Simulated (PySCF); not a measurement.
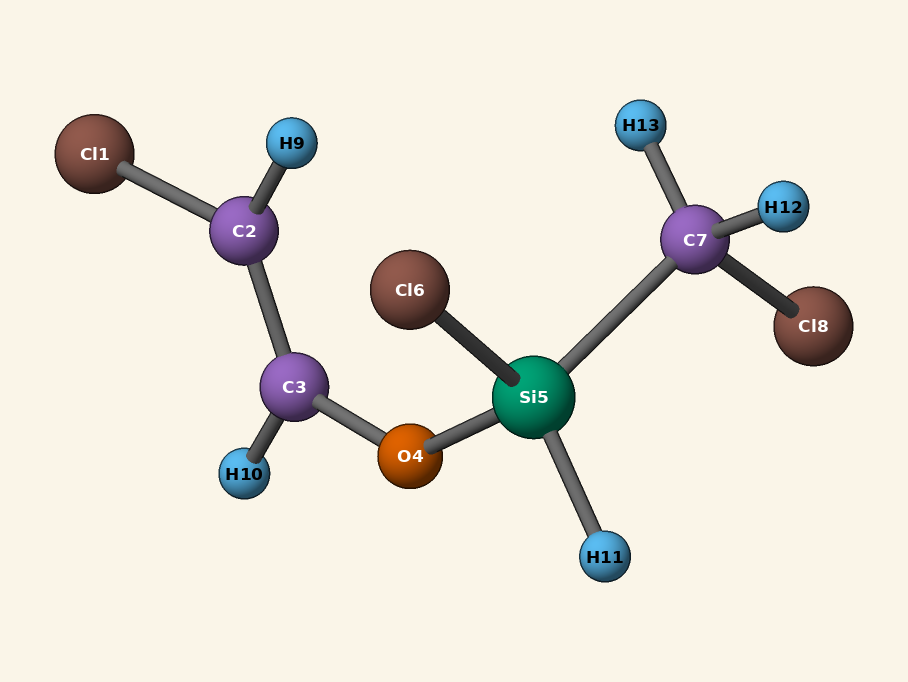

The questions are on Mulliken charges. The computed structure is the end point of a GFN2-xTB optimisation. No frequency run is at hand to confirm it as a minimum. Properties computed with PBE0/pcSseg-1, gas phase (PySCF 2.14.0).

Which atom carries the highest charge (most positive or least negative)?

Answer. Si5 (1.01 e).

And the lowest?

Answer. O4 (−0.58 e).

Give the Mulliken charges atom by atom.

```
atom  value (e)
 Cl1      −0.09
  C2      −0.25
  C3       0.27
  O4      −0.58
 Si5       1.01
 Cl6      −0.31
  C7      −0.53
 Cl8      −0.15
  H9       0.17
 H10       0.12
 H11      −0.05
 H12       0.19
 H13       0.19
```

Mulliken values depend strongly on the basis set and can even reverse the polarity of a bond. The geometry is semi-empirical. Around Si such bond lengths and angles can be off by a tenth of an ångström or more and by several degrees, and values that hang on the shape move with them.

The PBE0/pcSseg-1 NMR shielding run behind this (13 atoms in its input) took 50 s (wall time) on one thread of Arm Neoverse V2, with a peak memory of 0.83 GiB. The host was shared with other jobs, which can slow a run.
